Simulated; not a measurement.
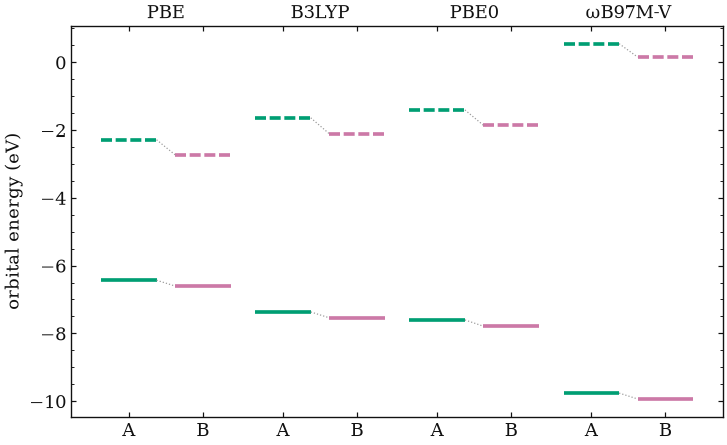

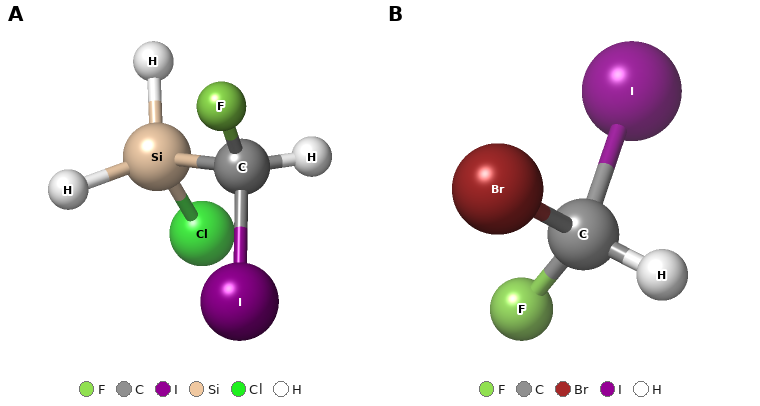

One change: A, CH₃ClFISi (SMILES F[C@@H](I)[SiH2]Cl), becomes B, CHBrFI (SMILES F[C@H](Br)I). SiH₂Cl (bound through Si) on C is replaced by Br. HOMO (solid) and LUMO (dashed) computed in def2-TZVPP at PBE0-D4/def2-TZVP geometries, both minima by their frequencies, gas phase. Empty levels above zero depend strongly on the basis.

**What does the change do to HOMO and LUMO?**

PBE: the HOMO falls by 0.17 eV, the LUMO falls by 0.44 eV, and the separation goes from 4.15 to 3.87 eV. B3LYP: the HOMO falls by 0.17 eV, the LUMO falls by 0.47 eV, and the separation goes from 5.73 to 5.43 eV. PBE0: the HOMO falls by 0.18 eV, the LUMO falls by 0.45 eV, and the separation goes from 6.20 to 5.93 eV. ωB97M-V: the HOMO falls by 0.17 eV, the LUMO falls by 0.39 eV, and the separation goes from 10.31 to 10.09 eV.

**Do the functionals agree on the effect?**

They agree on the direction for both levels; the HOMO shift lies between −0.18 and −0.17 eV and the LUMO shift between −0.47 and −0.39 eV, while the separations themselves differ by up to 6.2 eV between functionals.

Known limits of this run: core potentials past krypton; spin-orbit coupling is left out, and with I it can shift these values; one conformer of each flexible molecule.
